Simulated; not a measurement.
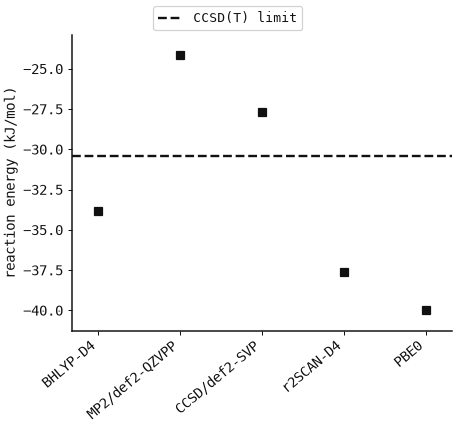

Electronic reaction energy of CH₅FGe ([CH3][GeH2][F]) + AlH₃ ([AlH3]) → AlGeH₄F ([F][GeH2][AlH2]) + CH₄ (C) (SMILES in brackets) at several levels (functionals in def2-TZVPP unless a basis is named), isolated molecules at PBE0-D4 triple-zeta geometries, minima by their frequencies, no zero-point or thermal terms. The line is frozen-core CCSD(T) at the basis limit (MP2 extrapolated from triple and quadruple zeta, plus CCSD(T) less MP2 in a smaller set). No dispersion term is added to PBE0. The distance of MP2/def2-QZVPP and CCSD/def2-SVP to the limit includes basis error.

### Which level comes closest to the line (CCSD(T) limit), and which misses most?

Closest CCSD/def2-SVP (−27.7 kJ/mol), against −30.4 kJ/mol; farthest PBE0 (−40.0 kJ/mol).

### Give the values.

| level | kJ/mol | less CCSD(T) limit |
| --- | --- | --- |
| BHLYP-D4 | −33.9 | −3.4 |
| MP2/def2-QZVPP | −24.2 | 6.3 |
| CCSD/def2-SVP | −27.7 | 2.7 |
| r2SCAN-D4 | −37.6 | −7.2 |
| PBE0 | −40.0 | −9.6 |
| CCSD(T) limit | −30.4 | 0.0 |

Known limits of this run: no scalar relativity up to krypton; outer-core shells are correlated without core-valence functions, which makes the correlated values less sure.
